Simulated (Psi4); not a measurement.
# SiNH4O (SMILES N[SiH]O): UCCSD/6-311+G(d,p)

Aim: the vertical doublet–quartet gap of SiNH4O at UCCSD/6-311+G**, from 2 runs. 

The calculation is run with Psi4 1.11.

1 further run of the same task is left out (set aside as unsound or not needed).

**1. The system as given**

SiNH4O: 7 atoms, total charge 0, spin state doublet. SMILES: `N[SiH]O`. The coordinates come from a PBE0-D4/def2-TZVP relaxation. This is one conformer, not always the lowest.

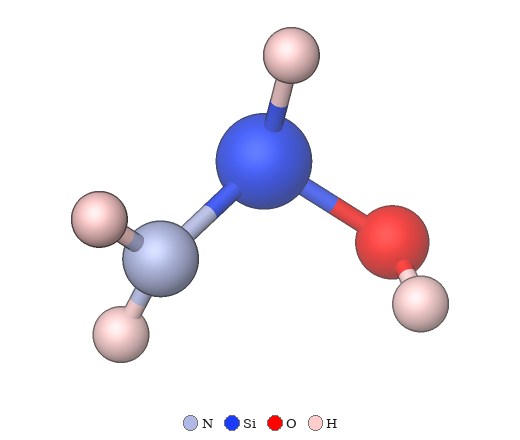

Viewed from a chosen angle; nitrogen light blue, silicon blue, oxygen red, hydrogen pink.

**2. The energy at UCCSD/6-311+G(d,p)**

run_ase.py

```python
import numpy as np
from ase.calculators.psi4 import Psi4
from ase import Atoms

mol = Atoms(['N', 'Si', 'O', 'H', 'H', 'H', 'H'], positions=[
    [-0.694900, 0.548300, -0.575200],
    [0.293100, 0.159000, 0.781300],
    [1.622900, -0.672400, 0.270300],
    [-0.355900, 1.168100, -1.294800],
    [-1.685800, 0.673200, -0.432900],
    [-0.599100, -0.661900, 1.664700],
    [1.480900, -1.282400, -0.459000],
])
calc = Psi4(atoms=mol, method='ccsd', basis='6-311+G**', memory='2200MB', num_threads=1, charge=0, multiplicity=2, label='h4nosi', reference='uhf')
calc.psi4.set_options({'puream': True, 'e_convergence': 1e-09, 'd_convergence': 1e-08, 'scf_type': 'pk', 'num_frozen_docc': 7, 'maxiter': 100})
mol.calc = calc

print(f'energy: {mol.get_potential_energy():.6f} eV')
```

Command:

```console
python run_ase.py
```

h4nosi.dat:

```text
=> Loading Basis Set <=

    Name: 6-311+G**
    Role: ORBITAL
    Keyword: BASIS

         ---------------------------------------------------------
                                   SCF
                              UHF Reference
                        1 Threads,   2098 MiB Core
         ---------------------------------------------------------

  ==> Geometry <==

    Molecular point group: c1
    Full point group: C1

    Geometry (in Angstrom), charge = 0, multiplicity = 2:

       Center              X                  Y                   Z               Mass
    ------------   -----------------  -----------------  -----------------  -----------------
         N           -1.069999038298     0.527859626059    -0.859060984054    14.003074004430
         SI          -0.081999038298     0.138559626059     0.497439015946    27.976926534650
         O            1.247800961702    -0.692840373941    -0.013560984054    15.994914619570
         H           -0.730999038298     1.147659626059    -1.578660984054     1.007825032230
         H           -2.060899038298     0.652759626059    -0.716760984054     1.007825032230
         H           -0.974199038298    -0.682340373941     1.380839015946     1.007825032230
         H            1.105800961702    -1.302840373941    -0.742860984054     1.007825032230

  Running in c1 symmetry.

  Rotational constants: A =      0.80838  B =      0.24625  C =      0.19927 [cm^-1]
  Rotational constants: A =  24234.56986  B =   7382.40498  C =   5974.09148 [MHz]
  Nuclear repulsion =  111.033668793337753

  Charge       = 0
  Multiplicity = 2
  Electrons    = 33
  Nalpha       = 17
  Nbeta        = 16

  ==> Algorithm <==

  SCF Algorithm Type is PK.
  DIIS enabled.
  MOM disabled.
  Fractional occupation disabled.
  Guess Type is SAD.
  Energy threshold   = 1.00e-09
  Density threshold  = 1.00e-08
  Integral threshold = 1.00e-12

  ==> Primary Basis <==

  Basis Set: 6-311+G**
    Blend: 6-311+G**
    Number of shells: 50
    Number of basis functions: 98
    Number of Cartesian functions: 101
    Spherical Harmonics?: true
    Max angular momentum: 2

  ==> Integral Setup <==

  Using in-core PK algorithm.
   Calculation information:
      Number of atoms:                   7
      Number of AO shells:              50
      Number of primitives:             87
      Number of atomic orbitals:       101
      Number of basis functions:        98

      Integral cutoff                 1.00e-12
      Number of threads:                 1

  Performing in-core PK
  Using 23537052 doubles for integral storage.
  We computed 753689 shell quartets total.
  Whereas there are 813450 unique shell quartets.

  ==> DiskJK: Disk-Based J/K Matrices <==

    J tasked:                  Yes
    K tasked:                  Yes
    wK tasked:                  No
    Memory [MiB]:             1573
    Schwarz Cutoff:          1E-12

  Minimum eigenvalue in the overlap matrix is 1.7258311376E-03.
  Reciprocal condition number of the overlap matrix is 2.3361925910E-04.
    Using symmetric orthogonalization.

  ==> Pre-Iterations <==

  SCF Guess: Superposition of Atomic Densities via on-the-fly atomic UHF (no occupation information).

   -------------------------
    Irrep   Nso     Nmo
   -------------------------
     A         98      98
   -------------------------
    Total      98      98
   -------------------------

  ==> Iterations <==

                        Total Energy        Delta E     RMS |[F,P]|

   @UHF iter SAD:  -419.76192155931386   -4.19762e+02   0.00000e+00
   @UHF iter   1:  -420.47725650628342   -7.15335e-01   6.54711e-03 DIIS/ADIIS
   @UHF iter   2:  -420.59373494519008   -1.16478e-01   3.99562e-03 DIIS/ADIIS
   @UHF iter   3:  -420.64930566484225   -5.55707e-02   4.76927e-04 DIIS/ADIIS
   @UHF iter   4:  -420.65101948493606   -1.71382e-03   1.39873e-04 DIIS/ADIIS
   @UHF iter   5:  -420.65118545512451   -1.65970e-04   5.18473e-05 DIIS
   @UHF iter   6:  -420.65121144403480   -2.59889e-05   2.03430e-05 DIIS
   @UHF iter   7:  -420.65121845236905   -7.00833e-06   7.35674e-06 DIIS
   @UHF iter   8:  -420.65121971962054   -1.26725e-06   2.37313e-06 DIIS
   @UHF iter   9:  -420.65121984056390   -1.20943e-07   8.55578e-07 DIIS
   @UHF iter  10:  -420.65121985484961   -1.42857e-08   3.28479e-07 DIIS
   @UHF iter  11:  -420.65121985704559   -2.19597e-09   1.07785e-07 DIIS
   @UHF iter  12:  -420.65121985729149   -2.45905e-10   4.13299e-08 DIIS
   @UHF iter  13:  -420.65121985733037   -3.88809e-11   1.47732e-08 DIIS
   @UHF iter  14:  -420.65121985733549   -5.11591e-12   7.00330e-09 DIIS
  Energy and wave function converged.

  ==> Post-Iterations <==

   @Spin Contamination Metric:   3.826794589E-03
   @S^2 Expected:                7.500000000E-01
   @S^2 Observed:                7.538267946E-01
   @S   Expected:                5.000000000E-01
   @S   Observed:                5.000000000E-01

    Orbital Energies [Eh]
    ---------------------

    Alpha Occupied:

       1A    -68.810156     2A    -20.555143     3A    -15.549869
       4A     -6.152996     5A     -4.265125     6A     -4.257686
       7A     -4.256573     8A     -1.343522     9A     -1.152001
      10A     -0.753543    11A     -0.675471    12A     -0.660722
      13A     -0.558544    14A     -0.544983    15A     -0.496485
      16A     -0.455699    17A     -0.315204

    Alpha Virtual:

      18A      0.058077    19A      0.067289    20A      0.077531
      21A      0.084155    22A      0.155134    23A      0.162293
      24A      0.184122    25A      0.197037    26A      0.213744
[... 23 lines of this table left out ...]
      96A     36.981221    97A     51.591448    98A    144.009249

    Beta Occupied:

       1A    -68.804005     2A    -20.552904     3A    -15.545811
       4A     -6.143986     5A     -4.254135     6A     -4.253312
       7A     -4.244813     8A     -1.336921     9A     -1.139897
      10A     -0.729056    11A     -0.670141    12A     -0.651566
      13A     -0.548960    14A     -0.533367    15A     -0.475270
      16A     -0.422268

    Beta Virtual:

      17A      0.045394    18A      0.066559    19A      0.070973
      20A      0.079208    21A      0.114948    22A      0.160186
      23A      0.171401    24A      0.195464    25A      0.218811
[... 23 lines of this table left out ...]
      95A     12.364838    96A     36.983820    97A     51.593360
      98A    144.014416

    Final Occupation by Irrep:
              A
    DOCC [    16 ]
    SOCC [     1 ]
    NA   [    17 ]
    NB   [    16 ]

  @UHF Final Energy:  -420.65121985733549

   => Energetics <=

    Nuclear Repulsion Energy =            111.0336687933377533
    One-Electron Energy =                -802.2596457728382120
    Two-Electron Energy =                 270.5747571221650105
    Total Energy =                       -420.6512198573354908

  UHF NO Occupations:
  HONO-2 :   15  A 1.9995948
  HONO-1 :   16  A 1.9986946
  HONO-0 :   17  A 1.0000000
  LUNO+0 :   18  A 0.0013054
  LUNO+1 :   19  A 0.0004052
  LUNO+2 :   20  A 0.0000884
  LUNO+3 :   21  A 0.0000355

Computation Completed

Properties will be evaluated at   0.000000,   0.000000,   0.000000 [a0]

Properties computed using the SCF density matrix

 Multipole Moments:

 ------------------------------------------------------------------------------------
     Multipole            Electronic (a.u.)      Nuclear  (a.u.)        Total (a.u.)
 ------------------------------------------------------------------------------------

 L = 1.  Multiply by 2.5417464519 to convert [e a0] to [Debye]
 Dipole X            :          1.8140484           -2.4866306           -0.6725822
 Dipole Y            :          0.4204577           -0.1750498            0.2454080
 Dipole Z            :          1.0016022           -1.5405283           -0.5389261
 Magnitude           :                                                    0.8961212

 ------------------------------------------------------------------------------------

	total time  =          2 seconds =       0.03 minutes
 MINTS: Wrapper to libmints.

   Calculation information:
      Number of threads:                 1
      Number of atoms:                   7
      Number of AO shells:              50
      Number of SO shells:              50
      Number of primitives:             87
      Number of atomic orbitals:       101
      Number of basis functions:        98

      Number of irreps:                  1
      Integral cutoff                 1.00e-12
      Number of functions per irrep: [  98 ]

 OEINTS: Overlap, kinetic, potential, dipole, and quadrupole integrals
         stored in file 35.

      Computing two-electron integrals...done
      Computed 10938808 non-zero two-electron integrals.
        Stored in file 33.

	Wfn Parameters:
	--------------------
	Wavefunction         = CCSD
	Number of irreps     = 1
	Number of MOs        = 98
	Number of active MOs = 91
	AO-Basis             = NONE
	Semicanonical        = false
	Reference            = UHF
	Print Level          = 1

	IRREP	# MOs	# FZDC	# DOCC	# SOCC	# VIRT	# FZVR
	-----	-----	------	------	------	------	------
	 A	   98	    7	    9	    1	    81	    0
	Transforming integrals...
	IWL integrals will be deleted.
	(OO|OO)...
	Presorting SO-basis two-electron integrals.
	Sorting File: SO Ints (nn|nn) nbuckets = 1
	Constructing frozen core operators
	Starting AA/AB first half-transformation.
	Sorting AA/AB half-transformed integrals.
	Starting BB first half-transformation.
	Sorting BB half-transformed integrals.
	First half integral transformation complete.
	Starting AA second half-transformation.
	Starting AB second half-transformation.
	Starting BB second half-transformation.
	Two-electron integral transformation complete.
	(OO|OV)...
	Starting AA second half-transformation.
	Starting AB second half-transformation.
	Starting BB second half-transformation.
	Two-electron integral transformation complete.
	(OO|VV)...
	Starting AA second half-transformation.
	Starting AB second half-transformation.
	Starting BB second half-transformation.
	Two-electron integral transformation complete.
	(OV|OO)...
	Starting AA/AB first half-transformation.
	Sorting AA/AB half-transformed integrals.
	Starting BB first half-transformation.
	Sorting BB half-transformed integrals.
	First half integral transformation complete.
	Starting AA second half-transformation.
	Starting AB second half-transformation.
	Starting BB second half-transformation.
	Two-electron integral transformation complete.
	(OV|OV)...
	Starting AA second half-transformation.
	Starting AB second half-transformation.
	Starting BB second half-transformation.
	Two-electron integral transformation complete.
	(OV|VV)...
	Starting AA second half-transformation.
	Starting AB second half-transformation.
	Starting BB second half-transformation.
	Two-electron integral transformation complete.
	(VV|OO)...
	Starting AA/AB first half-transformation.
	Sorting AA/AB half-transformed integrals.
	Starting BB first half-transformation.
	Sorting BB half-transformed integrals.
	First half integral transformation complete.
	Starting AA second half-transformation.
	Starting AB second half-transformation.
	Starting BB second half-transformation.
	Two-electron integral transformation complete.
	(VV|OV)...
	Starting AA second half-transformation.
	Starting AB second half-transformation.
	Starting BB second half-transformation.
	Two-electron integral transformation complete.
	(VV|VV)...
	Starting AA second half-transformation.
	Starting AB second half-transformation.
	Starting BB second half-transformation.
	Two-electron integral transformation complete.
	Frozen core energy     =   -461.53725516324397

	Size of irrep 0 of <AB|CD> integrals:     10.498 (MW) /     83.981 (MB)
	Total:                                    10.498 (MW) /     83.981 (MB)

	Size of irrep 0 of <ab|cd> integrals:     11.029 (MW) /     88.232 (MB)
	Total:                                    11.029 (MW) /     88.232 (MB)

	Size of irrep 0 of <Ab|Cd> integrals:     44.116 (MW) /    352.929 (MB)
	Total:                                    44.116 (MW) /    352.929 (MB)

	Size of irrep 0 of <IA|BC> integrals:      5.314 (MW) /     42.515 (MB)
	Total:                                     5.314 (MW) /     42.515 (MB)

	Size of irrep 0 of <ia|bc> integrals:      4.962 (MW) /     39.698 (MB)
	Total:                                     4.962 (MW) /     39.698 (MB)

	Size of irrep 0 of <Ia|Bc> integrals:      5.446 (MW) /     43.572 (MB)
	Total:                                     5.446 (MW) /     43.572 (MB)

	Size of irrep 0 of <iA|bC> integrals:      4.842 (MW) /     38.736 (MB)
	Total:                                     4.842 (MW) /     38.736 (MB)

	Size of irrep 0 of tIjAb amplitudes:       0.598 (MW) /      4.782 (MB)
	Total:                                     0.598 (MW) /      4.782 (MB)

	Nuclear Rep. energy          =    111.03366879333775
	SCF energy                   =   -420.65121985733549
	One-electron energy          =   -126.83164749898393
	Two-electron (AA) energy     =     13.33831900205437
	Two-electron (BB) energy     =     11.08818650265080
	Two-electron (AB) energy     =     32.25750850684851
	Two-electron energy          =     56.68401401155367
	Reference energy             =   -420.65121985733646

	total time  =         10 seconds =       0.17 minutes
            **************************
            *                        *
            *        CCENERGY        *
            *                        *
            **************************

    Nuclear Rep. energy (wfn)     =  111.033668793337753
    SCF energy          (wfn)     = -420.651219857335491
    Reference energy    (file100) = -420.651219857336457

    Input parameters:
    -----------------
    Wave function   =     CCSD
    Reference wfn   =     UHF
    Brueckner       =     No
    Memory (Mbytes) =     2200.0
    Maxiter         =    100
    R_Convergence   =     1.0e-07
    E_Convergence   =     1.0e-09
    Restart         =     Yes
    DIIS            =     Yes
    AO Basis        =     NONE
    ABCD            =     NEW
    Cache Level     =     2
    Cache Type      =     LRU
    Print Level     =     1
    Num. of threads =     1
    # Amps to Print =     10
    Print MP2 Amps? =     No
    Analyze T2 Amps =     No
    Print Pair Ener =     No
    Local CC        =     No
    SCS-MP2         =     False
    SCSN-MP2        =     False
    SCS-CCSD        =     False

MP2 correlation energy -0.4742632457573174
                Solving CC Amplitude Equations
                ------------------------------
  Iter             Energy              RMS        T1Diag      D1Diag    New D1Diag    D2Diag
  ----     ---------------------    ---------   ----------  ----------  ----------   --------
     0        -0.474263245757317    0.000e+00    0.000000    0.000000    0.000000    0.000000
     1        -0.481552456914076    8.236e-02    0.014028    0.000000    0.000000    0.000000
     2        -0.494115836471898    2.530e-02    0.015383    0.000000    0.000000    0.000000
[... 15 lines of this table left out ...]
    18        -0.497100944625902    2.852e-08    0.020634    0.000000    0.000000    0.000000

    Iterations converged.

    Largest TIA Amplitudes:
              8   8        -0.0115542368
              9   1         0.0115163883
              7  10         0.0110567938
              8   7         0.0107463358
              5  10        -0.0107098837
              8   1        -0.0097885432
              5   7        -0.0095209799
              9   6        -0.0094316576
              9   7        -0.0085483169
              5   4         0.0085357258

    Largest Tia Amplitudes:
              7   0         0.0238942053
              8   0         0.0226774222
              8   4         0.0207223001
              7   4         0.0173698402
              8   1        -0.0146491974
              8   8         0.0107134009
              7   8         0.0091914433
              6  11         0.0091407012
              5   0        -0.0083603484
              2   4         0.0082736907

    Largest TIJAB Amplitudes:
      8   3  30  28         0.0074669707
      8   4  30  27        -0.0072227490
      6   5  37  35         0.0051117056
      7   6  37  35         0.0051083313
      4   3  28  27        -0.0046773226
      8   1  34  30        -0.0044159758
      8   4  27   8        -0.0042826649
      8   3  39  23         0.0041955326
      8   3  28   8         0.0041166996
      9   5  26  20        -0.0040993921

    Largest Tijab Amplitudes:
      8   3  31  29        -0.0083395244
      8   4  31  28         0.0077498161
      8   3  39  24         0.0065121750
      6   5  38  36        -0.0055493058
      8   3  29   8        -0.0053061934
      4   3  29  28        -0.0050306527
      8   3  41  24         0.0050170216
      8   7  10   0        -0.0047651956
      8   3  52  39        -0.0045771134
      8   1  35  31         0.0045179836

    Largest TIjAb Amplitudes:
      8   8  30  31         0.0215922176
      3   3  28  29        -0.0170640409
      7   7  21  22        -0.0139499818
      4   4  27  28        -0.0130541190
      8   8  30   8        -0.0124163981
      5   5  35  36        -0.0122220304
      8   8   8  31        -0.0120056232
      8   8   7   8        -0.0119855338
      7   7  35  36        -0.0113631792
      8   3  30  29         0.0110968395

    SCF energy       (wfn)                    = -420.651219857335491
    Reference energy (file100)                = -420.651219857336457

    Opposite-spin MP2 correlation energy      =   -0.355824545643804
    Same-spin MP2 correlation energy          =   -0.118438700113513
    Singles MP2 correlation energy            =   -0.000000000000000
    MP2 correlation energy                    =   -0.474263245757317
      * MP2 total energy                      = -421.125483103093757

    Opposite-spin CCSD correlation energy     =   -0.390851868551491
    Same-spin CCSD correlation energy         =   -0.106249076074411
    Singles CCSD correlation energy           =   -0.000000000000000
    CCSD correlation energy                   =   -0.497100944625902
      * CCSD total energy                     = -421.148320801962370
```

On the terminal:

```text
energy: -11460.029531 eV
```

It took 47 s on 1 thread of AMD EPYC 9R45 (Zen 5), shared host; peak memory 0.92 GiB.

[end of part 1 of 2]
